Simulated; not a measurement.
```sh
dft run in.yaml --threads 2 --pin off --events-out ev --progress --plain --max-ram 4352MiB
```

```yaml
crystal:
  periodic: [false, false, false]
  atoms:
    - {symbol: B, position_ang: [1.546576, -0.411712, 0.789738]}
    - {symbol: S, position_ang: [0.041638, -0.011087, 0.021262]}
    - {symbol: H, position_ang: [-1.329393, -0.471378, 0.118191]}
    - {symbol: H, position_ang: [-0.388156, 0.928609, -0.995222]}
basis:
  gaussian: {orbitals: "def2-TZVPPD.json"}
total_charge: -1
hamiltonian: {xc: pbe, dispersion: d4}
```

Work out the structure from the coordinates.

Formula BH2S(-). The point group is C2v. All atoms lie on one plane.

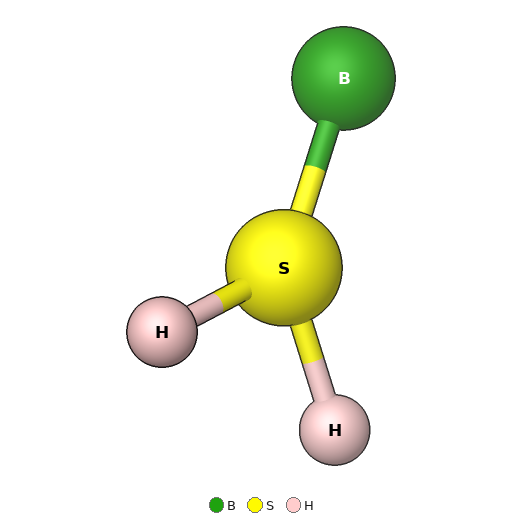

Run time: the PBE-D4/def2-TZVPPD run behind this (4 atoms in its input) needed 2.3 s on 2 threads of Arm Neoverse V1. The host was shared with other jobs. The program was a development build.
